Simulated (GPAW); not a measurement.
## 1T-TiSe2 monolayer: work function by functional and basis

Aim: the work function of both faces of 1T-TiSe2 monolayer, and its spread over functionals and bases.

Program: GPAW 26.7.0. Level of theory: GPAW, PAW setups; layer in a repeated cell with vacuum, relaxation of atoms and in-plane cell, in the first sound run; inputs show where later runs differ. Results are calculated unless marked as measured.

### Step 1. The starting structure

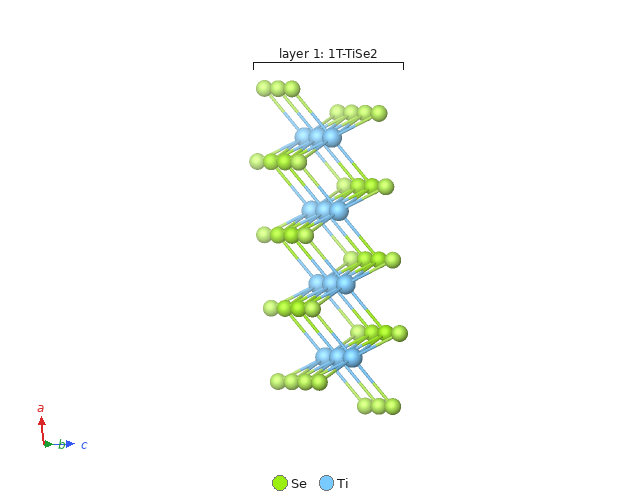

The cell as given, from the side, with the c axis across the page (selenium green, titanium blue). 3×2×1 cells are drawn. Some periodic images of atoms are drawn too.

The cell holds 3 atoms: 2 Se and 1 Ti. Cell: a = 3.540 Å, b = 3.540 Å, c = 19.405 Å, α = 90.0°, β = 90.0°, γ = 120.0°. Vacuum lies along c.

Coordinates:

```cif
data_structure
_symmetry_space_group_name_H-M 'P 1'
_symmetry_Int_Tables_number 1
_cell_length_a 3.5400
_cell_length_b 3.5400
_cell_length_c 19.4049
_cell_angle_alpha 90.000
_cell_angle_beta 90.000
_cell_angle_gamma 120.000
_cell_volume 210.60
loop_
_atom_site_label
_atom_site_type_symbol
_atom_site_fract_x
_atom_site_fract_y
_atom_site_fract_z
_atom_site_occupancy
Se1 Se 0.66667 0.33333 0.41227 1
Ti2 Ti 0.00000 0.00000 0.50000 1
Se3 Se 0.33333 0.66667 0.58773 1
```

### Step 2. Relaxation

The atoms are relaxed first, since the surface dipole, and with it the work function, follows the positions of the outer layers.

Input file run.py:

```python
import json
import numpy as np
from ase import Atoms
from ase.filters import FrechetCellFilter
from ase.optimize import BFGS
from gpaw import GPAW, PW

slab = Atoms(
    ['Se', 'Ti', 'Se'],
    positions=[
        [1.77000, 1.02191, 8.00000],
        [0.00000, 0.00000, 9.70247],
        [-0.00000, 2.04382, 11.40494]],
    cell=[[3.54, 0.0, 0.0], [-1.77, 3.06573, 0.0], [0.0, 0.0, 19.4049]],
    pbc=[True, True, True])

slab.calc = GPAW(mode=PW(600), xc='PBE', kpts={'size': (9, 9, 1), 'gamma': True},
                 occupations={'name': 'fermi-dirac', 'width': 0.05}, nbands='160%',
                 convergence={'density': 1e-05}, maxiter=200,
                 symmetry={'tolerance': 1e-3}, txt='slab.txt')
result = {}
# The in-plane cell is free; stress needs a cell that repeats along all three vectors
path = []
opt = BFGS(FrechetCellFilter(slab, mask=[1, 1, 0, 0, 0, 1]), maxstep=0.2)
opt.attach(lambda: path.append((slab.get_potential_energy(), slab.positions.tolist(), slab.get_forces().tolist())))
result['relaxed'] = bool(opt.run(fmax=0.02, steps=45))
result['path'] = path
result['cell'] = slab.cell.tolist()
print('in-plane lattice', slab.cell.cellpar().round(4)[[0, 1, 5]])
energy = slab.get_potential_energy()
fermi = slab.calc.get_fermi_level()
v = slab.calc.get_electrostatic_potential().mean((0, 1)) - fermi
n = slab.calc.get_pseudo_density().mean((0, 1))
L = slab.cell[2, 2]
z = np.arange(len(v)) * L / len(v)
low, high = slab.positions[:, 2].min(), slab.positions[:, 2].max()
below, above = np.interp([low - 5.8, high + 5.8], z, v)
slopes = [np.interp(x, z, np.gradient(v, z)) for x in (low - 5.8, high + 5.8)]
eps = np.array([[slab.calc.get_eigenvalues(k, s) for k in range(len(slab.calc.get_ibz_k_points()))]
                for s in range(slab.calc.get_number_of_spins())]) - fermi
top, bottom = eps[eps < 0].max(), eps[eps > 0].min()
dipole = slab.get_dipole_moment()[2]
print(f'energy {energy:.4f} eV, Fermi level {fermi:.4f} eV, dipole {dipole:.5f} e A')
print(f'potential 5.8 A off the faces, from the Fermi level: lower {below:.4f} eV, upper {above:.4f} eV')
print(f'slope of the potential there: lower {slopes[0]:.5f}, upper {slopes[1]:.5f} eV/A')
print(f'nearest levels on the mesh: {top:.4f} and {bottom:.4f} eV')
print('magnetic moment', round(slab.get_magnetic_moment(), 3))
result.update(energy=energy, fermi=fermi, dipole=dipole, below=below, above=above, slopes=slopes, edges=[top, bottom],
              z=z.tolist(), v=v.tolist(), n=n.tolist(), positions=slab.positions.tolist(),
              forces=slab.get_forces(apply_constraint=False).tolist(), moments=slab.get_magnetic_moments().tolist())
json.dump(result, open('result.json', 'w'))
```

Started as:

```bash
$ OMP_NUM_THREADS=1 OPENBLAS_NUM_THREADS=1 python run.py
```

Output:

```text
Step          Energy          fmax
BFGS:    0      -16.797134        1.357278
BFGS:    1      -16.857193        1.169551
BFGS:    2      -16.989425        0.391218
BFGS:    3      -16.996637        0.201201
BFGS:    4      -16.998830        0.183133
BFGS:    5      -17.015062        0.033094
BFGS:    6      -17.014861        0.002739
in-plane lattice [  3.537   3.537 120.   ]
energy -17.0115 eV, Fermi level -1.7822 eV, dipole 0.00057 e A
potential 5.8 A off the faces, from the Fermi level: lower 5.3802 eV, upper 5.3785 eV
slope of the potential there: lower 0.00035, upper 0.00038 eV/A
nearest levels on the mesh: -0.1807 and 0.0367 eV
magnetic moment 0.0
```

Run time: 2.7 min. Hardware: 1 thread of Arm Neoverse V2, shared host; peak memory 0.33 GiB.

This step gave:

```yaml
dipole_along_the_normal: 5.66e-4 e·Å
levels_nearest_the_fermi_level_on_the_mesh: -0.1807, 0.03673 eV from the Fermi level
```

Electrostatic potential energy of an electron (without an applied field's), less the Fermi level, planar mean against z:

```
z (Å)  electrostatic potential energy of an electron (without an applied field's), less the Fermi level, planar mean (eV)
    0                                                                                                                5.38
    2                                                                                                                5.38
    4                                                                                                                5.38
    6                                                                                                                5.31
    8                                                                                                               -14.9
   10                                                                                                               -10.0
   12                                                                                                               0.380
   14                                                                                                                5.36
   16                                                                                                                5.38
   18                                                                                                                5.38
```

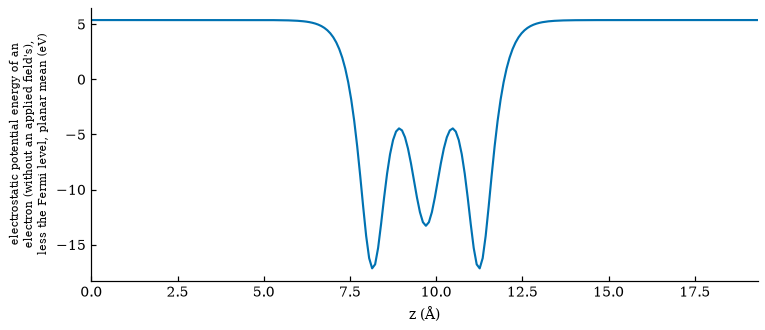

Electrostatic potential energy of an electron (without an applied field's), less the Fermi level, planar mean against z.

The pseudo valence density, planar mean oscillates, so the rows of the table below give means over windows of 1 Å about each position, cut where the curve ends. Its maxima inside the range that stand out by 2 % of the span (Å: e/Å³): 7.8: 0.340, 8.7: 0.398, 9.7: 1.14, 10.7: 0.398, 11.6: 0.340. Its minima: 8.1: 0.195, 8.8: 0.372, 10.6: 0.372, 11.3: 0.195.

Table of pseudo valence density, planar mean by z; means over each step:

```
z (Å)  pseudo valence density, planar mean (e/Å³)
    4                                      1.4e-5
    5                                      2.7e-4
    6                                     0.00550
    7                                      0.0983
    8                                       0.286
    9                                       0.506
   10                                       0.772
   11                                       0.320
   12                                       0.207
   13                                      0.0185
   14                                      8.8e-4
   15                                      4.6e-5
```

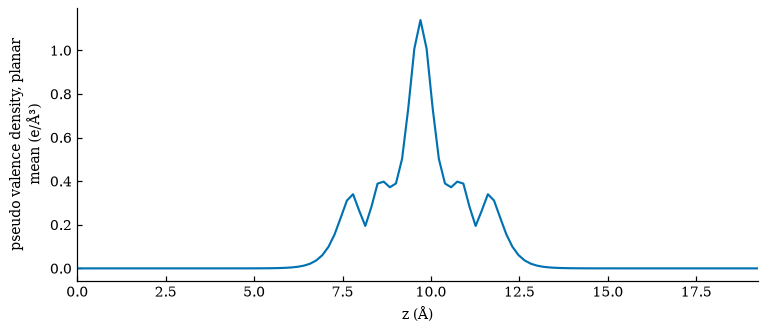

Pseudo valence density, planar mean against z.

The relaxation lowered the energy of the cell by 0.220 eV (energies extrapolated to zero smearing; the optimiser's log prints free energies). The largest force left on a free atom is 0.0027 eV/Å.

### Step 3. Plane waves, PBE

The work function is the vacuum plateau of the electrostatic potential less the Fermi level; a dipole layer lets the two faces have plateaus of their own.

This step: GPAW, PAW setups; slab in vacuum (GPAW 26.7.0).

The cell differs from the one that the last finished run ended in (c 19.405 → 19.103 Å).

run.py: that of step 2 with these lines changed.

```diff
@@ -3,4 +3,2 @@
 from ase import Atoms
-from ase.filters import FrechetCellFilter
-from ase.optimize import BFGS
 from gpaw import GPAW, PW
@@ -10,21 +8,14 @@
     positions=[
-        [1.77000, 1.02191, 8.00000],
-        [0.00000, 0.00000, 9.70247],
-        [-0.00000, 2.04382, 11.40494]],
-    cell=[[3.54, 0.0, 0.0], [-1.77, 3.06573, 0.0], [0.0, 0.0, 19.4049]],
-    pbc=[True, True, True])
+        [1.76850, 1.02105, 8.00000],
+        [0.00000, -0.00000, 9.55168],
+        [-0.00000, 2.04209, 11.10336]],
+    cell=[[3.53701, -0.0, 0.0], [-1.7685, 3.06314, 0.0], [0.0, 0.0, 19.1034]],
+    pbc=[True, True, False])
 
-slab.calc = GPAW(mode=PW(600), xc='PBE', kpts={'size': (9, 9, 1), 'gamma': True},
+slab.calc = GPAW(mode=PW(400), xc='PBE', kpts={'size': (9, 9, 1), 'gamma': True},
                  occupations={'name': 'fermi-dirac', 'width': 0.05}, nbands='160%',
                  convergence={'density': 1e-05}, maxiter=200,
+                 poissonsolver={'dipolelayer': 'xy'},
                  symmetry={'tolerance': 1e-3}, txt='slab.txt')
 result = {}
-# The in-plane cell is free; stress needs a cell that repeats along all three vectors
-path = []
-opt = BFGS(FrechetCellFilter(slab, mask=[1, 1, 0, 0, 0, 1]), maxstep=0.2)
-opt.attach(lambda: path.append((slab.get_potential_energy(), slab.positions.tolist(), slab.get_forces().tolist())))
-result['relaxed'] = bool(opt.run(fmax=0.02, steps=45))
-result['path'] = path
-result['cell'] = slab.cell.tolist()
-print('in-plane lattice', slab.cell.cellpar().round(4)[[0, 1, 5]])
 energy = slab.get_potential_energy()
```

Output:

```text
energy -16.9353 eV, Fermi level -1.7245 eV, dipole -0.00028 e A
potential 5.8 A off the faces, from the Fermi level: lower 5.3758 eV, upper 5.3828 eV
slope of the potential there: lower -0.00007, upper 0.00007 eV/A
nearest levels on the mesh: -0.1819 and 0.0369 eV
magnetic moment 0.0
```

Wall time 18 s (1 thread); peak memory 0.19 GiB.

This step gave:

```yaml
dipole_along_the_normal: -2.76e-4 e·Å
levels_nearest_the_fermi_level_on_the_mesh: -0.1819, 0.03688 eV from the Fermi level
upper_work_function: 5.383 eV
lower_work_function: 5.376 eV
```

The electrostatic potential energy of an electron (without an applied field's), less the Fermi level, planar mean by z:

```
z (Å)  electrostatic potential energy of an electron (without an applied field's), less the Fermi level, planar mean (eV)
    0                                                                                                                5.38
    1                                                                                                                5.38
    2                                                                                                                5.38
    3                                                                                                                5.38
    4                                                                                                                5.38
    5                                                                                                                5.37
    6                                                                                                                5.26
    7                                                                                                                3.03
    8                                                                                                               -16.9
    9                                                                                                               -5.91
   10                                                                                                               -7.41
   11                                                                                                               -16.3
   12                                                                                                                2.18
   13                                                                                                                5.23
   14                                                                                                                5.37
   15                                                                                                                5.38
   16                                                                                                                5.38
   17                                                                                                                5.38
   18                                                                                                                5.38
```

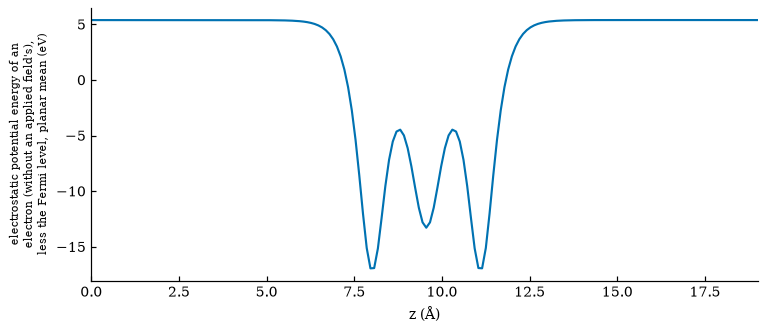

Electrostatic potential energy of an electron (without an applied field's), less the Fermi level, planar mean against z.

The pseudo valence density, planar mean oscillates, so the rows of the table below give means over windows of 2 Å about each position, cut where the curve ends. Its maxima inside the range that stand out by 2 % of the span (Å: e/Å³): 7.6: 0.341, 8.5: 0.400, 9.6: 1.14, 10.6: 0.400, 11.5: 0.341. Its minima: 8.1: 0.215, 8.7: 0.371, 10.4: 0.371, 11.0: 0.215.

Pseudo valence density, planar mean against z; means over each step:

```
z (Å)  pseudo valence density, planar mean (e/Å³)
    4                                      5.1e-5
    6                                      0.0200
    8                                       0.307
   10                                       0.624
   12                                       0.156
   14                                     0.00138
   16                                      3.7e-6
```

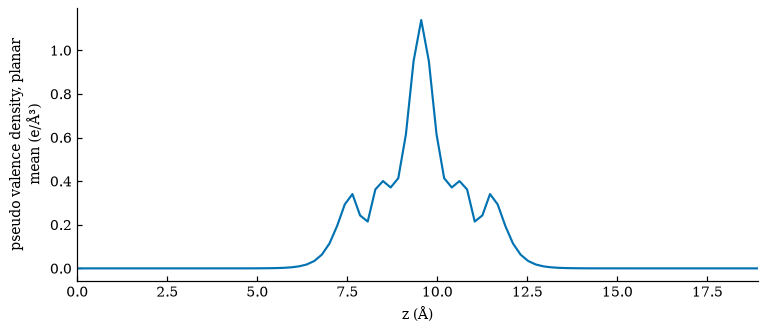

Pseudo valence density, planar mean against z.

The potential is flat to 7.1e-5 eV/Å where it is read, so the vacuum is wide enough.

### Step 4. OptPBE vdW: xc = "optPBE-vdW"

The same geometry under optPBE-vdW, to see how far the functional moves the levels against the vacuum (the van der Waals functionals take revPBE setups).

run.py: that of step 3 with these lines changed.

```diff
@@ -14,3 +14,3 @@
 
-slab.calc = GPAW(mode=PW(400), xc='PBE', kpts={'size': (9, 9, 1), 'gamma': True},
+slab.calc = GPAW(mode=PW(400), xc='optPBE-vdW', kpts={'size': (9, 9, 1), 'gamma': True},
                  occupations={'name': 'fermi-dirac', 'width': 0.05}, nbands='160%',
```

Output:

```text
energy -47.9875 eV, Fermi level -1.8610 eV, dipole -0.00028 e A
potential 5.8 A off the faces, from the Fermi level: lower 5.5650 eV, upper 5.5720 eV
slope of the potential there: lower -0.00008, upper 0.00008 eV/A
nearest levels on the mesh: -0.2094 and 0.0393 eV
magnetic moment 0.0
```

Wall time 28 s (1 thread); peak memory 0.34 GiB.

Numbers from this step:

* levels nearest the Fermi level on the mesh: -0.2094, 0.03935 eV from the Fermi level
* upper work function: 5.572 eV
* lower work function: 5.565 eV

Electrostatic potential energy of an electron (without an applied field's), less the Fermi level, planar mean against z:

```
z (Å)  electrostatic potential energy of an electron (without an applied field's), less the Fermi level, planar mean (eV)
    0                                                                                                                5.57
    1                                                                                                                5.56
    2                                                                                                                5.56
    3                                                                                                                5.56
    4                                                                                                                5.56
    5                                                                                                                5.56
    6                                                                                                                5.43
    7                                                                                                                3.11
    8                                                                                                               -16.9
    9                                                                                                               -5.92
   10                                                                                                               -7.41
   11                                                                                                               -16.3
   12                                                                                                                2.26
   13                                                                                                                5.39
   14                                                                                                                5.56
   15                                                                                                                5.57
   16                                                                                                                5.57
   17                                                                                                                5.57
   18                                                                                                                5.57
```

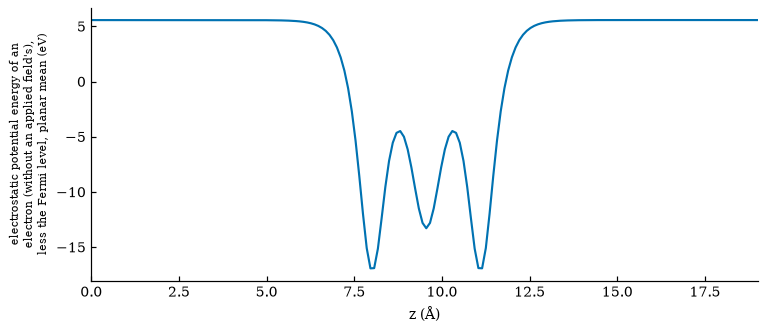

Electrostatic potential energy of an electron (without an applied field's), less the Fermi level, planar mean, plotted against z.

The pseudo valence density, planar mean oscillates, so the rows of the table below give means over windows of 1 Å about each position, cut where the curve ends. Its maxima inside the range that stand out by 2 % of the span (Å: e/Å³): 7.6: 0.340, 8.5: 0.400, 9.6: 1.14, 10.6: 0.400, 11.5: 0.340. Its minima: 8.1: 0.215, 8.7: 0.370, 10.4: 0.370, 11.0: 0.215.

The pseudo valence density, planar mean by z; means over each step:

```
z (Å)  pseudo valence density, planar mean (e/Å³)
    4                                      3.0e-5
    5                                      5.0e-4
    6                                     0.00929
    7                                       0.138
    8                                       0.301
    9                                       0.604
   10                                       0.673
   11                                       0.308
   12                                       0.168
   13                                      0.0123
   14                                      7.0e-4
   15                                      4.1e-5
```

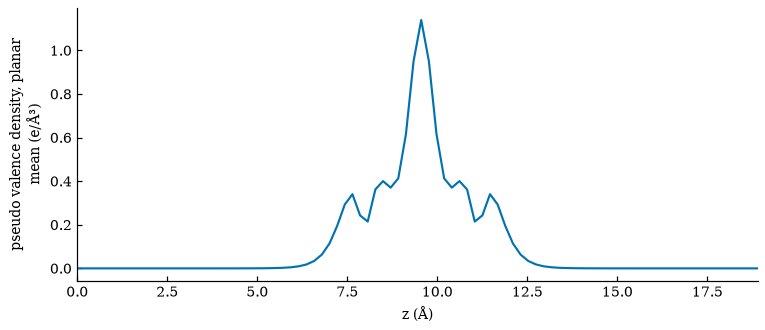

Pseudo valence density, planar mean against z.

Force by atom:

```
atom  x (eV/Å)  y (eV/Å)  z (eV/Å)   size
 Se1     0.000     0.000    -0.160  0.160
 Ti2     0.000     0.000     0.000  0.000
 Se3     0.000     0.000     0.160  0.160
```

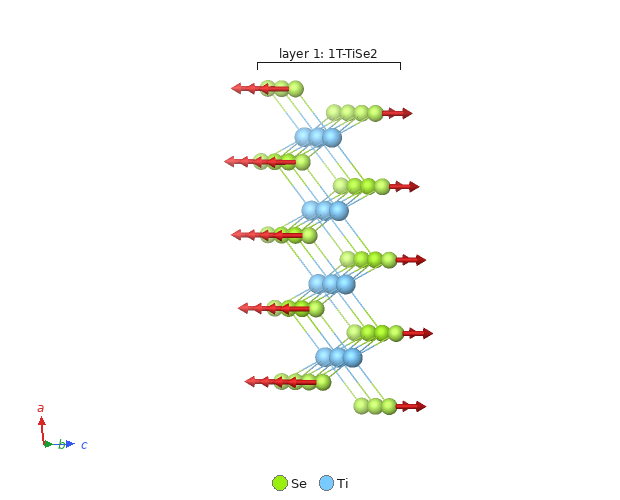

Force as arrows, the longest 0.160 eV/Å. 3×2×1 cells are drawn. Some periodic images of atoms are drawn too.

The upper face's work function is 5.572 eV, against 5.383 eV in the first plane-wave PBE run at this geometry.

### Step 5. Self-consistent run: xc = "RPBE"

The same geometry under RPBE, to see how far the functional moves the levels against the vacuum.

run.py: that of step 4 with these lines changed.

```diff
@@ -14,3 +14,3 @@
 
-slab.calc = GPAW(mode=PW(400), xc='optPBE-vdW', kpts={'size': (9, 9, 1), 'gamma': True},
+slab.calc = GPAW(mode=PW(400), xc='RPBE', kpts={'size': (9, 9, 1), 'gamma': True},
                  occupations={'name': 'fermi-dirac', 'width': 0.05}, nbands='160%',
```

Output:

```text
energy -15.9384 eV, Fermi level -1.6141 eV, dipole -0.00028 e A
potential 5.8 A off the faces, from the Fermi level: lower 5.2680 eV, upper 5.2750 eV
slope of the potential there: lower -0.00007, upper 0.00007 eV/A
nearest levels on the mesh: -0.1997 and 0.0382 eV
magnetic moment 0.0
```

It took 18 s on 1 thread; peak memory 0.19 GiB.

This step gave:

```
levels nearest the Fermi level on the mesh : -0.1997, 0.03821 eV from the Fermi level
upper work function                        : 5.275 eV
lower work function                        : 5.268 eV
```

The upper face's work function is 5.275 eV, against 5.383 eV in the first plane-wave PBE run at this geometry.

(Continued in part 2 of 3.)

[Logs are printed without paths, hosts, clocks, repeated set-up lines and the standing remarks that a program may print on its own settings, such as how far it seeks lower states.]

[Hosts, paths, dates, database ids (printed as entryN), source tags and the programs' standing remarks are cut or masked in the printed files.]
